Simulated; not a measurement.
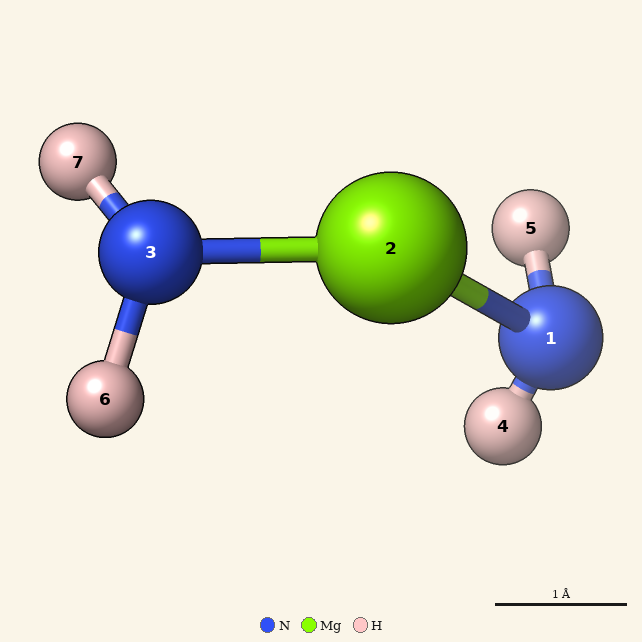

Simulated data, not a measurement (program: the program).

Orthographic view. Depth is shown by fading: the farther an atom, the more it takes the colour of the background. Geometry: atoms displaced at random (about 0.13 Å) from a stationary point of GFN2-xTB.

Give the geometry as a Z-matrix, atoms in numerical order, with these reference atoms: 2 to 1; 3 to 2, 1; 4 to 1, 2, 3; 5 to 1, 4, 2; 6 to 3, 2, 1; 7 to 3, 6, 2.

```
N  
Mg   1   2.031
N    2   1.860   1   133.0
H    1   0.784   2    97.6   3   -40.6
H    1   1.045   4   122.1   2   -98.6
H    3   1.179   2   108.0   1    57.8
H    3   1.083   6   116.7   2   132.0
```

Run time: the CCSD(T)/def2-TZVPP run behind this (7 atoms in its input) took 66 s of wall time on 4 threads (processor not recorded). The program was a development build.
